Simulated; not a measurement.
# Run report: GePH4F3, molecular dynamics (part 1 of 5)

The run: molecular dynamics of GePH4F3. Method and program: RKS PBE0-D4/def2-SVP.

It belongs to a series of runs on one base structure; here: dynamics from the highest image of the converged band. Figures and captions count atoms from 1; the log counts them from 0 in places.

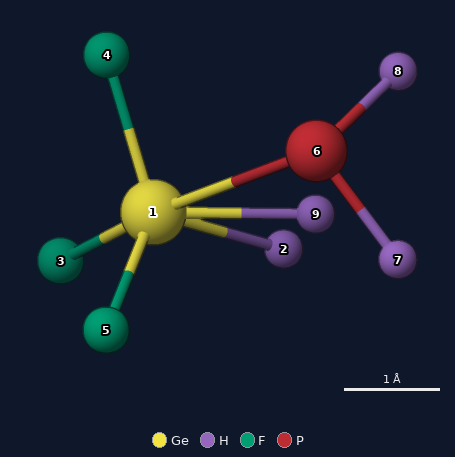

*The starting structure (ball-and-stick view, seen at a tilt; atoms are numbered from 1 in the order of the input). Sticks mark near contacts.*

Bond lengths as drawn: F–Ge 1.73 Å, Ge–H 1.71 to 1.75 Å, Ge–P 2.51 Å and H–P 1.43 Å.

**Key numbers**

- outcome: finished
- mean temperature over the second half: 2809 K
- trajectory: 200 steps, 100 fs
- ensemble: nve
- temperature in the input: 100.0 K
- time step: 0.5 fs
- potential energy (last step): −73989.9029 eV
- mean-field energy (last step): −73989.7654 eV
- largest force (length of the vector) (last step): 1.701 eV/Å
- hardware: 4 threads of Intel Xeon @ 3.00GHz (Skylake/Cascade Lake), 12 GiB of memory available, shared host
- wall time: 5.2 min (CPU time 18 min)
- peak memory: 0.3 GiB

**Notes**

So short a trajectory is not equilibrated.

**The input**
```yaml
crystal:
  periodic: [false, false, false]
  atoms:
    - { symbol: Ge, position_ang: [-0.290717, 0.045796, -0.0268] }
    - { symbol: H, position_ang: [0.053465, -0.509669, 1.592237] }
    - { symbol: F, position_ang: [1.426636, 0.086713, -0.249582] }
    - { symbol: F, position_ang: [-0.559397, 1.741828, -0.193229] }
    - { symbol: F, position_ang: [-0.610812, -1.1903, -1.186838] }
    - { symbol: P, position_ang: [-2.696099, -0.143724, 0.656261] }
    - { symbol: H, position_ang: [-2.721194, -1.454245, 1.224158] }
    - { symbol: H, position_ang: [-2.686972, 0.550906, 1.903502] }
    - { symbol: H, position_ang: [-1.020709, -0.439403, 1.440491] }
basis:
  gaussian: { orbitals: def2-SVP }
hamiltonian:
  xc: pbe0
  dispersion: d4
md:
  timestep: 0.5
  n_steps: 200
  ensemble: nve
  temperature: 100.0
  initial_velocities: maxwell_boltzmann
  seed: 2925
```

Run as:
```bash
dft run input.yaml --threads 4 --pin off --max-ram 5120MiB --backend cpu --events-out ev --progress --plain --runs-dir out
```

**What the program printed**
```
Engine: dft, x86_64-unknown-linux-gnu
Functional definition: PBE0
  parameter a = 0.25
  parameter kappa = 0.804
  parameter beta = 0.06672455060314922
  exchange = (1 - a)*pbe_x(kappa = kappa, mu = beta*pi^2/3) + a*exact_x
  correlation = pbe_c(beta = beta)
1151 factors; integrals over basis functions are off by at most 3.2e-4 eV
mean field evaluation 1: about -73982.9951 eV, gradient 5.3e1 eV
mean field evaluation 2: about -73975.6527 eV, gradient 8.8e1 eV
mean field evaluation 4: about -73987.3013 eV, gradient 1.3e0 eV
mean field evaluation 8: about -73987.3260 eV, gradient 4.7e-2 eV
mean field -73987.32604531 eV, -2718.9840817542 hartree, gradient 5.3e-5 eV, S^2 0.000000; 0 other end points of the search recorded, 0 dependent functions left out
the calculation of the forces begins
reference -73987.32606873 eV, -2718.9840826150 hartree; 39, 39 occupied and 73, 73 virtual orbitals, 1151 factors
md step     0: t =     0.00 fs  T =   100.0 K  F+E_penalty+E_count = -73987.49365305 eV  E_kin = 0.090482 eV  conserved = -73987.40317105 eV  (26 SCF iters)
these checks for a lower state are left out or cut short: starts, cluster_reference, orbital_swaps, neighbouring_geometries, increment
1151 factors; integrals over basis functions are off by at most 3.1e-4 eV
mean field evaluation 16: about -73987.3042 eV, gradient 4.4e-1 eV
mean field -73987.32545659 eV, -2718.9840601193 hartree, gradient 1.6e-5 eV, S^2 0.000000; 0 other end points of the search recorded, 0 dependent functions left out
the calculation of the forces begins
reference -73987.32548001 eV, -2718.9840609799 hartree; 39, 39 occupied and 73, 73 virtual orbitals, 1151 factors
md step     1: t =     0.50 fs  T =    99.4 K  F+E_penalty+E_count = -73987.49313438 eV  E_kin = 0.089968 eV  conserved = -73987.40316667 eV  (25 SCF iters)
[... from here on the SCF iterations and repeated set-up lines of each step are left out, up to the last step ...]
md step     2: t =     1.00 fs  T =    97.4 K  F+E_penalty+E_count = -73987.49132221 eV  E_kin = 0.088170 eV  conserved = -73987.40315187 eV  (25 SCF iters)
md step     3: t =     1.50 fs  T =    94.3 K  F+E_penalty+E_count = -73987.48845057 eV  E_kin = 0.085321 eV  conserved = -73987.40312907 eV  (25 SCF iters)
md step     4: t =     2.00 fs  T =    90.4 K  F+E_penalty+E_count = -73987.48487936 eV  E_kin = 0.081777 eV  conserved = -73987.40310249 eV  (25 SCF iters)
md step     5: t =     2.50 fs  T =    86.2 K  F+E_penalty+E_count = -73987.48102932 eV  E_kin = 0.077953 eV  conserved = -73987.40307680 eV  (25 SCF iters)
md step     6: t =     3.00 fs  T =    82.1 K  F+E_penalty+E_count = -73987.47730555 eV  E_kin = 0.074249 eV  conserved = -73987.40305678 eV  (25 SCF iters)
md step     7: t =     3.50 fs  T =    78.4 K  F+E_penalty+E_count = -73987.47402456 eV  E_kin = 0.070979 eV  conserved = -73987.40304563 eV  (25 SCF iters)
md step     8: t =     4.00 fs  T =    75.5 K  F+E_penalty+E_count = -73987.47136429 eV  E_kin = 0.068320 eV  conserved = -73987.40304428 eV  (24 SCF iters)
md step     9: t =     4.50 fs  T =    73.3 K  F+E_penalty+E_count = -73987.46934889 eV  E_kin = 0.066298 eV  conserved = -73987.40305134 eV  (24 SCF iters)
md step    10: t =     5.00 fs  T =    71.6 K  F+E_penalty+E_count = -73987.46787030 eV  E_kin = 0.064807 eV  conserved = -73987.40306350 eV  (25 SCF iters)
md step    11: t =     5.50 fs  T =    70.4 K  F+E_penalty+E_count = -73987.46673920 eV  E_kin = 0.063663 eV  conserved = -73987.40307657 eV  (25 SCF iters)
md step    12: t =     6.00 fs  T =    69.3 K  F+E_penalty+E_count = -73987.46575009 eV  E_kin = 0.062664 eV  conserved = -73987.40308657 eV  (25 SCF iters)
md step    13: t =     6.50 fs  T =    68.1 K  F+E_penalty+E_count = -73987.46474353 eV  E_kin = 0.061653 eV  conserved = -73987.40309076 eV  (25 SCF iters)
md step    14: t =     7.00 fs  T =    66.9 K  F+E_penalty+E_count = -73987.46365143 eV  E_kin = 0.060564 eV  conserved = -73987.40308776 eV  (25 SCF iters)
md step    15: t =     7.50 fs  T =    65.7 K  F+E_penalty+E_count = -73987.46251923 eV  E_kin = 0.059441 eV  conserved = -73987.40307775 eV  (26 SCF iters)
md step    16: t =     8.00 fs  T =    64.6 K  F+E_penalty+E_count = -73987.46150429 eV  E_kin = 0.058442 eV  conserved = -73987.40306205 eV  (26 SCF iters)
md step    17: t =     8.50 fs  T =    63.9 K  F+E_penalty+E_count = -73987.46085605 eV  E_kin = 0.057814 eV  conserved = -73987.40304247 eV  (25 SCF iters)
md step    18: t =     9.00 fs  T =    64.0 K  F+E_penalty+E_count = -73987.46088698 eV  E_kin = 0.057866 eV  conserved = -73987.40302122 eV  (25 SCF iters)
md step    19: t =     9.50 fs  T =    65.1 K  F+E_penalty+E_count = -73987.46194117 eV  E_kin = 0.058941 eV  conserved = -73987.40299984 eV  (25 SCF iters)
md step    20: t =    10.00 fs  T =    67.8 K  F+E_penalty+E_count = -73987.46436982 eV  E_kin = 0.061391 eV  conserved = -73987.40297928 eV  (27 SCF iters)
md step    21: t =    10.50 fs  T =    72.5 K  F+E_penalty+E_count = -73987.46851702 eV  E_kin = 0.065557 eV  conserved = -73987.40295956 eV  (26 SCF iters)
md step    22: t =    11.00 fs  T =    79.3 K  F+E_penalty+E_count = -73987.47471943 eV  E_kin = 0.071779 eV  conserved = -73987.40294033 eV  (31 SCF iters)
md step    23: t =    11.50 fs  T =    88.9 K  F+E_penalty+E_count = -73987.48331793 eV  E_kin = 0.080398 eV  conserved = -73987.40292039 eV  (31 SCF iters)
md step    24: t =    12.00 fs  T =   101.4 K  F+E_penalty+E_count = -73987.49468071 eV  E_kin = 0.091783 eV  conserved = -73987.40289814 eV  (30 SCF iters)
md step    25: t =    12.50 fs  T =   117.5 K  F+E_penalty+E_count = -73987.50923254 eV  E_kin = 0.106360 eV  conserved = -73987.40287255 eV  (29 SCF iters)
md step    26: t =    13.00 fs  T =   137.7 K  F+E_penalty+E_count = -73987.52748081 eV  E_kin = 0.124638 eV  conserved = -73987.40284329 eV  (30 SCF iters)
md step    27: t =    13.50 fs  T =   162.7 K  F+E_penalty+E_count = -73987.55002707 eV  E_kin = 0.147214 eV  conserved = -73987.40281344 eV  (30 SCF iters)
md step    28: t =    14.00 fs  T =   193.1 K  F+E_penalty+E_count = -73987.57753999 eV  E_kin = 0.174751 eV  conserved = -73987.40278933 eV  (30 SCF iters)
md step    29: t =    14.50 fs  T =   229.8 K  F+E_penalty+E_count = -73987.61068333 eV  E_kin = 0.207904 eV  conserved = -73987.40277901 eV  (30 SCF iters)
md step    30: t =    15.00 fs  T =   273.2 K  F+E_penalty+E_count = -73987.65002094 eV  E_kin = 0.247233 eV  conserved = -73987.40278777 eV  (30 SCF iters)
md step    31: t =    15.50 fs  T =   324.0 K  F+E_penalty+E_count = -73987.69595639 eV  E_kin = 0.293143 eV  conserved = -73987.40281308 eV  (30 SCF iters)
md step    32: t =    16.00 fs  T =   382.3 K  F+E_penalty+E_count = -73987.74877788 eV  E_kin = 0.345938 eV  conserved = -73987.40284037 eV  (30 SCF iters)
md step    33: t =    16.50 fs  T =   448.7 K  F+E_penalty+E_count = -73987.80885759 eV  E_kin = 0.406013 eV  conserved = -73987.40284483 eV  (30 SCF iters, 3 dispersion substeps)
md step    34: t =    17.00 fs  T =   524.0 K  F+E_penalty+E_count = -73987.87693543 eV  E_kin = 0.474120 eV  conserved = -73987.40281539 eV  (30 SCF iters, 3 dispersion substeps)
md step    35: t =    17.50 fs  T =   609.4 K  F+E_penalty+E_count = -73987.95415719 eV  E_kin = 0.551373 eV  conserved = -73987.40278452 eV  (29 SCF iters, 3 dispersion substeps)
md step    36: t =    18.00 fs  T =   705.8 K  F+E_penalty+E_count = -73988.04144826 eV  E_kin = 0.638614 eV  conserved = -73987.40283461 eV  (29 SCF iters, 3 dispersion substeps)
md step    37: t =    18.50 fs  T =   812.5 K  F+E_penalty+E_count = -73988.13823410 eV  E_kin = 0.735195 eV  conserved = -73987.40303945 eV  (29 SCF iters, 3 dispersion substeps)
md step    38: t =    19.00 fs  T =   926.2 K  F+E_penalty+E_count = -73988.24140131 eV  E_kin = 0.838022 eV  conserved = -73987.40337978 eV  (30 SCF iters, 3 dispersion substeps)
md step    39: t =    19.50 fs  T =  1041.0 K  F+E_penalty+E_count = -73988.34566813 eV  E_kin = 0.941935 eV  conserved = -73987.40373305 eV  (28 SCF iters, 3 dispersion substeps)
md step    40: t =    20.00 fs  T =  1151.1 K  F+E_penalty+E_count = -73988.44548001 eV  E_kin = 1.041519 eV  conserved = -73987.40396117 eV  (30 SCF iters, 3 dispersion substeps)
md step    41: t =    20.50 fs  T =  1252.4 K  F+E_penalty+E_count = -73988.53718268 eV  E_kin = 1.133181 eV  conserved = -73987.40400154 eV  (30 SCF iters, 3 dispersion substeps)
md step    42: t =    21.00 fs  T =  1344.1 K  F+E_penalty+E_count = -73988.62005432 eV  E_kin = 1.216163 eV  conserved = -73987.40389134 eV  (30 SCF iters, 3 dispersion substeps)
md step    43: t =    21.50 fs  T =  1427.8 K  F+E_penalty+E_count = -73988.69564296 eV  E_kin = 1.291918 eV  conserved = -73987.40372503 eV  (30 SCF iters, 3 dispersion substeps)
md step    44: t =    22.00 fs  T =  1505.7 K  F+E_penalty+E_count = -73988.76601646 eV  E_kin = 1.362422 eV  conserved = -73987.40359457 eV  (30 SCF iters, 3 dispersion substeps)
md step    45: t =    22.50 fs  T =  1579.2 K  F+E_penalty+E_count = -73988.83247396 eV  E_kin = 1.428918 eV  conserved = -73987.40355599 eV  (30 SCF iters, 3 dispersion substeps)
md step    46: t =    23.00 fs  T =  1648.4 K  F+E_penalty+E_count = -73988.89516960 eV  E_kin = 1.491541 eV  conserved = -73987.40362848 eV  (30 SCF iters, 3 dispersion substeps)
md step    47: t =    23.50 fs  T =  1712.0 K  F+E_penalty+E_count = -73988.95286412 eV  E_kin = 1.549083 eV  conserved = -73987.40378101 eV  (30 SCF iters, 3 dispersion substeps)
md step    48: t =    24.00 fs  T =  1767.5 K  F+E_penalty+E_count = -73989.00321179 eV  E_kin = 1.599289 eV  conserved = -73987.40392240 eV  (30 SCF iters, 3 dispersion substeps)
md step    49: t =    24.50 fs  T =  1812.7 K  F+E_penalty+E_count = -73989.04408254 eV  E_kin = 1.640152 eV  conserved = -73987.40393053 eV  (30 SCF iters, 3 dispersion substeps)
md step    50: t =    25.00 fs  T =  1847.5 K  F+E_penalty+E_count = -73989.07540487 eV  E_kin = 1.671672 eV  conserved = -73987.40373258 eV  (30 SCF iters, 3 dispersion substeps)
md step    51: t =    25.50 fs  T =  1875.3 K  F+E_penalty+E_count = -73989.10017220 eV  E_kin = 1.696766 eV  conserved = -73987.40340628 eV  (30 SCF iters, 3 dispersion substeps)
md step    52: t =    26.00 fs  T =  1901.0 K  F+E_penalty+E_count = -73989.12319362 eV  E_kin = 1.720026 eV  conserved = -73987.40316782 eV  (30 SCF iters, 3 dispersion substeps)
md step    53: t =    26.50 fs  T =  1928.2 K  F+E_penalty+E_count = -73989.14786821 eV  E_kin = 1.744674 eV  conserved = -73987.40319399 eV  (30 SCF iters, 3 dispersion substeps)
md step    54: t =    27.00 fs  T =  1956.4 K  F+E_penalty+E_count = -73989.17363209 eV  E_kin = 1.770195 eV  conserved = -73987.40343671 eV  (31 SCF iters, 3 dispersion substeps)
md step    55: t =    27.50 fs  T =  1981.6 K  F+E_penalty+E_count = -73989.19667475 eV  E_kin = 1.793005 eV  conserved = -73987.40366989 eV  (31 SCF iters, 3 dispersion substeps)
md step    56: t =    28.00 fs  T =  1999.9 K  F+E_penalty+E_count = -73989.21326076 eV  E_kin = 1.809551 eV  conserved = -73987.40371018 eV  (31 SCF iters, 3 dispersion substeps)
md step    57: t =    28.50 fs  T =  2010.4 K  F+E_penalty+E_count = -73989.22255232 eV  E_kin = 1.819014 eV  conserved = -73987.40353875 eV  (31 SCF iters, 3 dispersion substeps)
md step    58: t =    29.00 fs  T =  2015.6 K  F+E_penalty+E_count = -73989.22698360 eV  E_kin = 1.823718 eV  conserved = -73987.40326579 eV  (28 SCF iters, 3 dispersion substeps)
md step    59: t =    29.50 fs  T =  2019.9 K  F+E_penalty+E_count = -73989.23063429 eV  E_kin = 1.827607 eV  conserved = -73987.40302747 eV  (31 SCF iters, 3 dispersion substeps)
md step    60: t =    30.00 fs  T =  2027.2 K  F+E_penalty+E_count = -73989.23712498 eV  E_kin = 1.834209 eV  conserved = -73987.40291605 eV  (30 SCF iters, 3 dispersion substeps)
md step    61: t =    30.50 fs  T =  2039.3 K  F+E_penalty+E_count = -73989.24813160 eV  E_kin = 1.845164 eV  conserved = -73987.40296790 eV  (30 SCF iters, 3 dispersion substeps)
md step    62: t =    31.00 fs  T =  2055.3 K  F+E_penalty+E_count = -73989.26282078 eV  E_kin = 1.859664 eV  conserved = -73987.40315633 eV  (31 SCF iters, 3 dispersion substeps)
md step    63: t =    31.50 fs  T =  2072.1 K  F+E_penalty+E_count = -73989.27826435 eV  E_kin = 1.874874 eV  conserved = -73987.40339027 eV  (31 SCF iters, 3 dispersion substeps)
md step    64: t =    32.00 fs  T =  2085.9 K  F+E_penalty+E_count = -73989.29088632 eV  E_kin = 1.887356 eV  conserved = -73987.40353013 eV  (31 SCF iters, 3 dispersion substeps)
md step    65: t =    32.50 fs  T =  2094.5 K  F+E_penalty+E_count = -73989.29863164 eV  E_kin = 1.895174 eV  conserved = -73987.40345784 eV  (32 SCF iters, 3 dispersion substeps)
md step    66: t =    33.00 fs  T =  2099.3 K  F+E_penalty+E_count = -73989.30268550 eV  E_kin = 1.899492 eV  conserved = -73987.40319361 eV  (32 SCF iters, 3 dispersion substeps)
md step    67: t =    33.50 fs  T =  2104.4 K  F+E_penalty+E_count = -73989.30705876 eV  E_kin = 1.904124 eV  conserved = -73987.40293499 eV  (24 SCF iters, 3 dispersion substeps)
md step    68: t =    34.00 fs  T =  2113.9 K  F+E_penalty+E_count = -73989.31559811 eV  E_kin = 1.912688 eV  conserved = -73987.40290977 eV  (24 SCF iters, 3 dispersion substeps)
md step    69: t =    34.50 fs  T =  2128.1 K  F+E_penalty+E_count = -73989.32866543 eV  E_kin = 1.925521 eV  conserved = -73987.40314463 eV  (25 SCF iters, 3 dispersion substeps)
md step    70: t =    35.00 fs  T =  2143.3 K  F+E_penalty+E_count = -73989.34273378 eV  E_kin = 1.939294 eV  conserved = -73987.40343940 eV  (32 SCF iters, 3 dispersion substeps)
md step    71: t =    35.50 fs  T =  2154.8 K  F+E_penalty+E_count = -73989.35332005 eV  E_kin = 1.949751 eV  conserved = -73987.40356880 eV  (32 SCF iters, 3 dispersion substeps)
md step    72: t =    36.00 fs  T =  2160.5 K  F+E_penalty+E_count = -73989.35836858 eV  E_kin = 1.954902 eV  conserved = -73987.40346618 eV  (32 SCF iters, 3 dispersion substeps)
md step    73: t =    36.50 fs  T =  2161.9 K  F+E_penalty+E_count = -73989.35935667 eV  E_kin = 1.956133 eV  conserved = -73987.40322350 eV  (31 SCF iters, 3 dispersion substeps)
md step    74: t =    37.00 fs  T =  2162.9 K  F+E_penalty+E_count = -73989.35997975 eV  E_kin = 1.956994 eV  conserved = -73987.40298545 eV  (25 SCF iters, 3 dispersion substeps)
md step    75: t =    37.50 fs  T =  2167.4 K  F+E_penalty+E_count = -73989.36392591 eV  E_kin = 1.961062 eV  conserved = -73987.40286364 eV  (25 SCF iters, 3 dispersion substeps)
md step    76: t =    38.00 fs  T =  2177.4 K  F+E_penalty+E_count = -73989.37309707 eV  E_kin = 1.970190 eV  conserved = -73987.40290733 eV  (25 SCF iters, 3 dispersion substeps)
md step    77: t =    38.50 fs  T =  2192.4 K  F+E_penalty+E_count = -73989.38681457 eV  E_kin = 1.983715 eV  conserved = -73987.40309935 eV  (25 SCF iters, 3 dispersion substeps)
md step    78: t =    39.00 fs  T =  2209.0 K  F+E_penalty+E_count = -73989.40209231 eV  E_kin = 1.998737 eV  conserved = -73987.40335563 eV  (29 SCF iters, 3 dispersion substeps)
md step    79: t =    39.50 fs  T =  2223.0 K  F+E_penalty+E_count = -73989.41498915 eV  E_kin = 2.011453 eV  conserved = -73987.40353650 eV  (31 SCF iters, 3 dispersion substeps)
md step    80: t =    40.00 fs  T =  2231.7 K  F+E_penalty+E_count = -73989.42278170 eV  E_kin = 2.019269 eV  conserved = -73987.40351268 eV  (31 SCF iters, 3 dispersion substeps)
md step    81: t =    40.50 fs  T =  2235.4 K  F+E_penalty+E_count = -73989.42590387 eV  E_kin = 2.022631 eV  conserved = -73987.40327242 eV  (31 SCF iters, 3 dispersion substeps)
md step    82: t =    41.00 fs  T =  2238.1 K  F+E_penalty+E_count = -73989.42801982 eV  E_kin = 2.025034 eV  conserved = -73987.40298612 eV  (25 SCF iters, 3 dispersion substeps)
md step    83: t =    41.50 fs  T =  2244.1 K  F+E_penalty+E_count = -73989.43342096 eV  E_kin = 2.030526 eV  conserved = -73987.40289451 eV  (25 SCF iters, 3 dispersion substeps)
md step    84: t =    42.00 fs  T =  2255.0 K  F+E_penalty+E_count = -73989.44346037 eV  E_kin = 2.040378 eV  conserved = -73987.40308249 eV  (25 SCF iters, 3 dispersion substeps)
md step    85: t =    42.50 fs  T =  2267.8 K  F+E_penalty+E_count = -73989.45534071 eV  E_kin = 2.051958 eV  conserved = -73987.40338243 eV  (31 SCF iters, 3 dispersion substeps)
md step    86: t =    43.00 fs  T =  2277.8 K  F+E_penalty+E_count = -73989.46454918 eV  E_kin = 2.060997 eV  conserved = -73987.40355196 eV  (31 SCF iters, 3 dispersion substeps)
md step    87: t =    43.50 fs  T =  2282.2 K  F+E_penalty+E_count = -73989.46846105 eV  E_kin = 2.064974 eV  conserved = -73987.40348677 eV  (31 SCF iters, 3 dispersion substeps)
md step    88: t =    44.00 fs  T =  2281.9 K  F+E_penalty+E_count = -73989.46799100 eV  E_kin = 2.064734 eV  conserved = -73987.40325732 eV  (31 SCF iters, 3 dispersion substeps)
md step    89: t =    44.50 fs  T =  2280.7 K  F+E_penalty+E_count = -73989.46662642 eV  E_kin = 2.063617 eV  conserved = -73987.40300900 eV  (24 SCF iters, 3 dispersion substeps)
md step    90: t =    45.00 fs  T =  2282.6 K  F+E_penalty+E_count = -73989.46821253 eV  E_kin = 2.065346 eV  conserved = -73987.40286668 eV  (25 SCF iters, 3 dispersion substeps)
md step    91: t =    45.50 fs  T =  2290.0 K  F+E_penalty+E_count = -73989.47497382 eV  E_kin = 2.072081 eV  conserved = -73987.40289240 eV  (25 SCF iters, 3 dispersion substeps)
md step    92: t =    46.00 fs  T =  2302.6 K  F+E_penalty+E_count = -73989.48651053 eV  E_kin = 2.083434 eV  conserved = -73987.40307628 eV  (25 SCF iters, 3 dispersion substeps)
md step    93: t =    46.50 fs  T =  2317.2 K  F+E_penalty+E_count = -73989.49995144 eV  E_kin = 2.096613 eV  conserved = -73987.40333866 eV  (25 SCF iters, 3 dispersion substeps)
md step    94: t =    47.00 fs  T =  2329.4 K  F+E_penalty+E_count = -73989.51123604 eV  E_kin = 2.107692 eV  conserved = -73987.40354392 eV  (30 SCF iters, 3 dispersion substeps)
md step    95: t =    47.50 fs  T =  2336.1 K  F+E_penalty+E_count = -73989.51726010 eV  E_kin = 2.113708 eV  conserved = -73987.40355162 eV  (31 SCF iters, 3 dispersion substeps)
md step    96: t =    48.00 fs  T =  2337.1 K  F+E_penalty+E_count = -73989.51798829 eV  E_kin = 2.114665 eV  conserved = -73987.40332322 eV  (31 SCF iters, 3 dispersion substeps)
md step    97: t =    48.50 fs  T =  2336.3 K  F+E_penalty+E_count = -73989.51693030 eV  E_kin = 2.113927 eV  conserved = -73987.40300313 eV  (31 SCF iters, 3 dispersion substeps)
md step    98: t =    49.00 fs  T =  2338.6 K  F+E_penalty+E_count = -73989.51888830 eV  E_kin = 2.116042 eV  conserved = -73987.40284602 eV  (24 SCF iters, 3 dispersion substeps)
md step    99: t =    49.50 fs  T =  2346.6 K  F+E_penalty+E_count = -73989.52621325 eV  E_kin = 2.123234 eV  conserved = -73987.40297916 eV  (28 SCF iters, 3 dispersion substeps)
md step   100: t =    50.00 fs  T =  2358.1 K  F+E_penalty+E_count = -73989.53694526 eV  E_kin = 2.133673 eV  conserved = -73987.40327211 eV  (24 SCF iters, 3 dispersion substeps)
md step   101: t =    50.50 fs  T =  2368.7 K  F+E_penalty+E_count = -73989.54670420 eV  E_kin = 2.143228 eV  conserved = -73987.40347664 eV  (31 SCF iters, 3 dispersion substeps)
md step   102: t =    51.00 fs  T =  2374.9 K  F+E_penalty+E_count = -73989.55234995 eV  E_kin = 2.148892 eV  conserved = -73987.40345764 eV  (30 SCF iters, 3 dispersion substeps)
md step   103: t =    51.50 fs  T =  2377.1 K  F+E_penalty+E_count = -73989.55409142 eV  E_kin = 2.150832 eV  conserved = -73987.40325930 eV  (31 SCF iters, 3 dispersion substeps)
```
